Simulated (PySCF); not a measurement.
## Geometry relaxation, with input and output: C₃H₇AlSi (part 1 of 2)

- system: C₃H₇AlSi, SMILES C#[C][AlH][CH2][SiH3]
- method: PBE0-D3(BJ)/def2-SVP geometry optimisation, gas phase (PySCF 2.14.0)

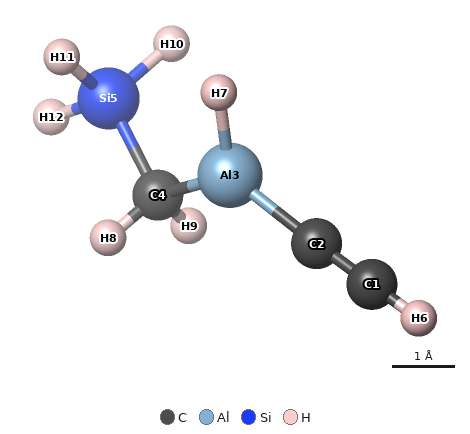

Fig. 1: The input geometry (ball-and-stick view, seen at a tilt; atoms are numbered from 1 in the order of the input). Sticks mark near contacts.

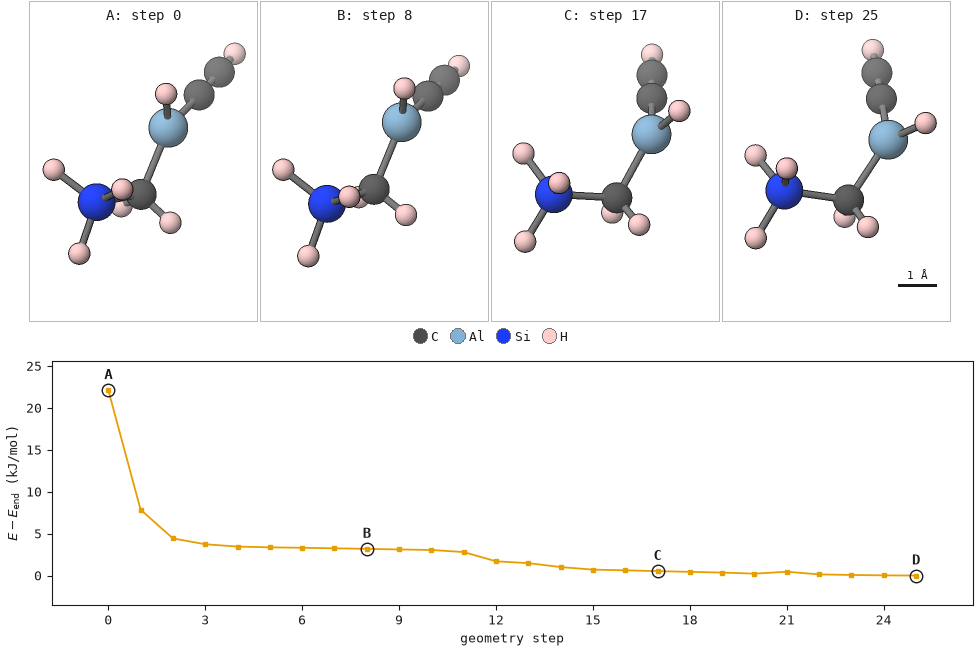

Fig. 2: Frames of the relaxation (ball-and-stick view, seen at a tilt) above the curves, on which the letters mark them (steps are counted from 0).

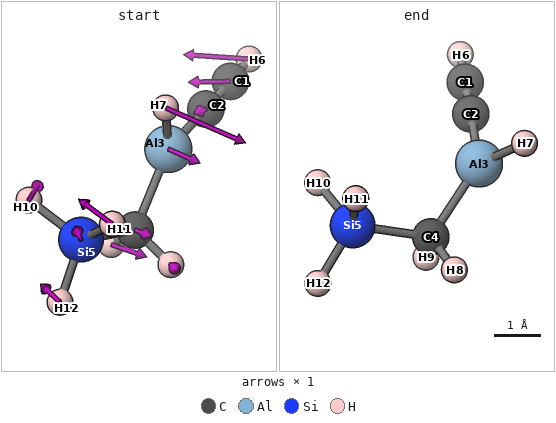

Fig. 3: Before (left) and after (right) the relaxation, at one scale (ball-and-stick view, seen at a tilt). The pink arrows give the displacements, at true length. After 25 geometry steps the energy has fallen by 22.1 kJ/mol. The largest force component goes from 3.4 to 0.01 eV/Å. The atom that moves furthest after the best rigid fit is H7 (1.96 Å). Largest moves by element: H 1.96 Å, C 0.98 Å, Al 0.85 Å, Si 0.59 Å. Among the contacts that change: C1–H6 1.023 → 1.076 Å, Si5–H10 1.456 → 1.497 Å, C2–Al3 1.953 → 1.915 Å, Si5–H12 1.466 → 1.497 Å. Among the angles that change: C2–Al3–C4 129.8° → 118.9°, C2–Al3–H7 113.1° → 119.0°, H8–C4–H9 103.0° → 108.0°. (Atoms are counted from 1 in the order of the input.)

The input and output of the run follow.

**Input**
```
{"job": {"xc": "PBE0", "basis": "def2-SVP", "d3": "d3bj", "grid": 1, "shake": 0.01, "kind": "geom"}, "charge": 0, "multiplicity": 1}
C      2.297980    -2.964410    -1.222380
C      1.714090    -1.979170    -0.748720
Al     0.884840    -0.390650     0.027380
C     -0.992990     0.048780     0.246200
Si    -1.313020     1.909950     0.512290
H      2.756010    -3.773820    -1.649320
H      1.932290     0.660570     0.544600
H     -1.451660    -0.486260     1.094980
H     -1.605930    -0.271190    -0.607650
H     -0.876910     2.655420    -0.659930
H     -0.571220     2.380690     1.705340
H     -2.733770     2.181830     0.748170
```

The first line tells a small driver script what to run in PySCF; the rest is the geometry in Å.

Command:
```bash
OMP_NUM_THREADS=1 python <driver script> task.json out
```

**Output**
```
step   0  E = -649.74632104  max force = 0.065170
step   1  E = -649.75175385  max force = 0.013248
step   2  E = -649.75305765  max force = 0.005280
step   3  E = -649.75332276  max force = 0.002187
step   4  E = -649.75342882  max force = 0.001032
step   5  E = -649.75346304  max force = 0.000759
step   6  E = -649.75348269  max force = 0.000729
step   7  E = -649.75350711  max force = 0.000607
step   8  E = -649.75353274  max force = 0.000770
step   9  E = -649.75355873  max force = 0.001231
step  10  E = -649.75358340  max force = 0.002202
step  11  E = -649.75367736  max force = 0.002237
step  12  E = -649.75409771  max force = 0.001774
step  13  E = -649.75418139  max force = 0.002056
step  14  E = -649.75435927  max force = 0.001705
step  15  E = -649.75447637  max force = 0.000988
step  16  E = -649.75450835  max force = 0.000643
step  17  E = -649.75454364  max force = 0.000391
step  18  E = -649.75457747  max force = 0.000527
step  19  E = -649.75460991  max force = 0.000622
step  20  E = -649.75465799  max force = 0.000743
step  21  E = -649.75457283  max force = 0.001926
step  22  E = -649.75469266  max force = 0.000890
step  23  E = -649.75471921  max force = 0.000642
step  24  E = -649.75473646  max force = 0.000408
step  25  E = -649.75474549  max force = 0.000198
optimisation converged
```

**Trajectory as extended XYZ (Å, eV, eV/Å), 26 frames, from step=0 to step=25**
```
12
Properties=species:S:1:pos:R:3:forces:R:3 step=0 energy=-17680.49796
C     2.2980   -2.9644   -1.2224   -2.0154   3.3512   1.5768
C     1.7141   -1.9792   -0.7487    0.3506  -0.9632  -0.4336
Al    0.8848   -0.3906    0.0274    0.4619  -0.4095  -0.1160
C    -0.9930    0.0488    0.2462   -0.3746   0.3684  -0.0338
Si   -1.3130    1.9100    0.5123    0.2924  -1.0708   0.3747
H     2.7560   -3.7738   -1.6493    1.1593  -1.9666  -0.9663
H     1.9323    0.6606    0.5446    0.1618   0.1653   0.0758
H    -1.4517   -0.4863    1.0950    0.1504  -0.0626   0.2089
H    -1.6059   -0.2712   -0.6077   -0.0197  -0.0833  -0.2887
H    -0.8769    2.6554   -0.6599    0.2493   0.4412  -0.6034
H    -0.5712    2.3807    1.7053    0.1721   0.1298   0.1713
H    -2.7338    2.1818    0.7482   -0.5881   0.1001   0.0343
12
Properties=species:S:1:pos:R:3:forces:R:3 step=1 energy=-17680.64579
C     2.1883   -2.9441   -1.2188   -0.3534   0.6634   0.2375
C     1.6845   -1.9415   -0.7284   -0.0916   0.0772   0.0619
Al    0.9678   -0.3259    0.0658    0.2192  -0.3694  -0.1134
C    -0.9303    0.0471    0.2415   -0.3792   0.3452  -0.0047
Si   -1.3294    1.8827    0.5052    0.1565  -0.6812   0.2190
H     2.6182   -3.8045   -1.6727    0.2239  -0.4482  -0.1786
H     2.0285    0.7177    0.5907    0.0758   0.0809   0.0381
H    -1.3817   -0.5128    1.0807    0.1586  -0.0270   0.1479
H    -1.5067   -0.2964   -0.6329    0.0804  -0.0620  -0.1858
H    -0.8902    2.6621   -0.6671    0.1342   0.2599  -0.3019
H    -0.6314    2.3853    1.7194    0.1081   0.0973   0.0877
H    -2.7780    2.1020    0.7076   -0.3324   0.0638  -0.0077
12
Properties=species:S:1:pos:R:3:forces:R:3 step=2 energy=-17680.68127
C     2.0908   -2.9147   -1.2177   -0.0070  -0.0427  -0.0762
C     1.6533   -1.8937   -0.7095    0.0826   0.0645   0.0540
Al    1.0416   -0.2714    0.1038   -0.0130  -0.1181  -0.0454
C    -0.8745    0.0426    0.2367   -0.2715   0.2522   0.0240
Si   -1.3441    1.8472    0.4972   -0.0466  -0.1672   0.0322
H     2.4708   -3.8086   -1.6809    0.0008  -0.0238   0.0172
H     2.1165    0.7674    0.6351   -0.0227  -0.0189   0.0018
H    -1.3037   -0.5389    1.0752    0.1200  -0.0083   0.0464
H    -1.4036   -0.3282   -0.6608    0.1328  -0.0324  -0.0220
H    -0.8975    2.6654   -0.6745    0.0063   0.0339   0.0143
H    -0.6865    2.3852    1.7297    0.0134   0.0221  -0.0215
H    -2.8233    2.0194    0.6565    0.0049   0.0388  -0.0247
12
Properties=species:S:1:pos:R:3:forces:R:3 step=3 energy=-17680.68848
C     2.1055   -2.9196   -1.2247    0.0137  -0.0997  -0.0748
C     1.6636   -1.9006   -0.7154    0.0345  -0.0097   0.0059
Al    1.0314   -0.2881    0.0963   -0.0113   0.0308   0.0114
C    -0.8841    0.0518    0.2400   -0.1124   0.0764  -0.0114
Si   -1.3526    1.8503    0.5010   -0.0308   0.0291  -0.0240
H     2.4896   -3.8180   -1.6815   -0.0273   0.0681   0.0464
H     2.1060    0.7477    0.6327   -0.0054  -0.0129   0.0084
H    -1.2946   -0.5325    1.0862    0.0622  -0.0158   0.0080
H    -1.4009   -0.3293   -0.6599    0.0489  -0.0280   0.0140
H    -0.9021    2.6769   -0.6691   -0.0189  -0.0268   0.0561
H    -0.6885    2.3948    1.7289   -0.0124  -0.0115  -0.0238
H    -2.8335    2.0382    0.6563    0.0592  -0.0001  -0.0164
12
Properties=species:S:1:pos:R:3:forces:R:3 step=4 energy=-17680.69137
C     2.0891   -2.9200   -1.2308   -0.0184  -0.0242  -0.0132
C     1.6651   -1.8958   -0.7157    0.0397  -0.0161  -0.0086
Al    1.0460   -0.2788    0.1024   -0.0272   0.0212   0.0037
C    -0.8725    0.0583    0.2414    0.0058   0.0190  -0.0131
Si   -1.3635    1.8483    0.4980   -0.0107   0.0531  -0.0270
H     2.4577   -3.8244   -1.6857   -0.0094   0.0331   0.0158
H     2.1229    0.7478    0.6500    0.0040  -0.0120   0.0063
H    -1.2644   -0.5350    1.0897    0.0176  -0.0106   0.0027
H    -1.3698   -0.3400   -0.6610   -0.0057  -0.0226   0.0130
H    -0.9135    2.6834   -0.6637   -0.0044  -0.0201   0.0169
H    -0.7128    2.4016    1.7275   -0.0072  -0.0139   0.0052
H    -2.8446    2.0264    0.6387    0.0158  -0.0069  -0.0019
12
Properties=species:S:1:pos:R:3:forces:R:3 step=5 energy=-17680.69230
C     2.0758   -2.9179   -1.2352   -0.0220  -0.0035   0.0049
C     1.6666   -1.8906   -0.7148    0.0266   0.0131  -0.0003
Al    1.0565   -0.2717    0.1088   -0.0244   0.0045  -0.0017
C    -0.8629    0.0622    0.2435    0.0391  -0.0021  -0.0173
Si   -1.3698    1.8483    0.4931    0.0007   0.0216  -0.0088
H     2.4324   -3.8247   -1.6922    0.0048  -0.0018  -0.0054
H     2.1367    0.7452    0.6665    0.0065  -0.0061   0.0057
H    -1.2437   -0.5353    1.0940   -0.0019   0.0019   0.0067
H    -1.3511   -0.3496   -0.6575   -0.0224  -0.0113   0.0110
H    -0.9186    2.6844   -0.6654    0.0044  -0.0048  -0.0048
H    -0.7306    2.4055    1.7264   -0.0055  -0.0073   0.0087
H    -2.8517    2.0161    0.6238   -0.0056  -0.0040   0.0014
12
Properties=species:S:1:pos:R:3:forces:R:3 step=6 energy=-17680.69284
C     2.0667   -2.9146   -1.2406   -0.0201   0.0103   0.0119
C     1.6691   -1.8860   -0.7137    0.0175   0.0153  -0.0016
Al    1.0634   -0.2683    0.1165   -0.0118  -0.0045  -0.0056
C    -0.8560    0.0642    0.2475    0.0375  -0.0166  -0.0173
Si   -1.3732    1.8487    0.4871    0.0039  -0.0043   0.0031
H     2.4146   -3.8217   -1.7029    0.0084  -0.0137  -0.0110
H     2.1467    0.7398    0.6837    0.0027  -0.0021   0.0058
H    -1.2307   -0.5320    1.1018   -0.0084   0.0123   0.0099
H    -1.3417   -0.3587   -0.6499   -0.0219  -0.0023   0.0093
H    -0.9185    2.6815   -0.6715    0.0061   0.0055  -0.0096
H    -0.7443    2.4098    1.7239   -0.0033   0.0005   0.0055
H    -2.8563    2.0090    0.6090   -0.0106  -0.0004  -0.0004
12
Properties=species:S:1:pos:R:3:forces:R:3 step=7 energy=-17680.69350
C     2.0553   -2.9074   -1.2525   -0.0073   0.0133   0.0091
C     1.6744   -1.8791   -0.7127   -0.0013   0.0156  -0.0027
Al    1.0714   -0.2675    0.1317    0.0104  -0.0107  -0.0107
C    -0.8473    0.0650    0.2571    0.0177  -0.0312  -0.0094
Si   -1.3758    1.8492    0.4758    0.0051  -0.0287   0.0128
H     2.3920   -3.8125   -1.7267    0.0073  -0.0175  -0.0102
H     2.1583    0.7271    0.7160   -0.0050   0.0026   0.0072
H    -1.2160   -0.5221    1.1208   -0.0103   0.0234   0.0117
H    -1.3344   -0.3748   -0.6314   -0.0123   0.0067   0.0057
H    -0.9130    2.6729   -0.6857    0.0049   0.0143  -0.0077
H    -0.7638    2.4199    1.7166    0.0006   0.0090  -0.0014
H    -2.8611    2.0011    0.5820   -0.0097   0.0031  -0.0044
12
Properties=species:S:1:pos:R:3:forces:R:3 step=8 energy=-17680.69420
C     2.0426   -2.8940   -1.2741    0.0126   0.0121   0.0014
C     1.6819   -1.8698   -0.7130   -0.0250   0.0073  -0.0073
Al    1.0794   -0.2719    0.1573    0.0341  -0.0121  -0.0159
C    -0.8382    0.0628    0.2754   -0.0130  -0.0393   0.0080
Si   -1.3764    1.8486    0.4576    0.0043  -0.0396   0.0153
H     2.3664   -3.7933   -1.7683    0.0016  -0.0125  -0.0033
H     2.1680    0.7047    0.7687   -0.0129   0.0064   0.0098
H    -1.2022   -0.5032    1.1557   -0.0077   0.0302   0.0103
H    -1.3309   -0.4001   -0.5981    0.0032   0.0111   0.0001
H    -0.8995    2.6556   -0.7101    0.0015   0.0177  -0.0020
H    -0.7873    2.4387    1.7004    0.0054   0.0139  -0.0086
H    -2.8641    1.9937    0.5395   -0.0041   0.0048  -0.0078
12
Properties=species:S:1:pos:R:3:forces:R:3 step=9 energy=-17680.69490
C     2.0219   -2.8619   -1.3216    0.0461   0.0079  -0.0105
C     1.6939   -1.8520   -0.7162   -0.0633  -0.0071  -0.0156
Al    1.0898   -0.2876    0.2114    0.0617  -0.0082  -0.0213
C    -0.8257    0.0546    0.3173   -0.0577  -0.0401   0.0418
Si   -1.3725    1.8448    0.4199    0.0026  -0.0362   0.0081
H     2.3253   -3.7456   -1.8563   -0.0082  -0.0025   0.0084
H     2.1762    0.6539    0.8793   -0.0211   0.0079   0.0139
H    -1.1847   -0.4604    1.2309   -0.0008   0.0323   0.0038
H    -1.3314   -0.4507   -0.5246    0.0275   0.0106  -0.0103
H    -0.8662    2.6139   -0.7618   -0.0044   0.0155   0.0068
H    -0.8236    2.4796    1.6590    0.0116   0.0149  -0.0158
H    -2.8633    1.9832    0.4536    0.0060   0.0049  -0.0091
12
Properties=species:S:1:pos:R:3:forces:R:3 step=10 energy=-17680.69558
C     1.9931   -2.8006   -1.3986    0.0905   0.0020  -0.0194
C     1.7053   -1.8232   -0.7235   -0.1132  -0.0214  -0.0311
Al    1.0972   -0.3215    0.2994    0.0813   0.0016  -0.0202
C    -0.8141    0.0391    0.3895   -0.1010  -0.0304   0.0854
Si   -1.3588    1.8337    0.3582    0.0015  -0.0167  -0.0146
H     2.2718   -3.6528   -1.9954   -0.0196   0.0092   0.0229
H     2.1744    0.5601    1.0579   -0.0248   0.0057   0.0163
H    -1.1694   -0.3842    1.3509    0.0095   0.0240  -0.0085
H    -1.3412   -0.5260   -0.3990    0.0523   0.0044  -0.0253
H    -0.8057    2.5345   -0.8462   -0.0108   0.0078   0.0161
H    -0.8626    2.5447    1.5779    0.0169   0.0094  -0.0179
H    -2.8503    1.9680    0.3198    0.0174   0.0043  -0.0037
```

Timing: the PBE0-D3(BJ)/def2-SVP geometry optimisation behind this (12 atoms in its input) needed 2.1 min of wall time on one thread of Arm Neoverse V1, with a peak memory of 0.47 GiB. The host was shared with other jobs.
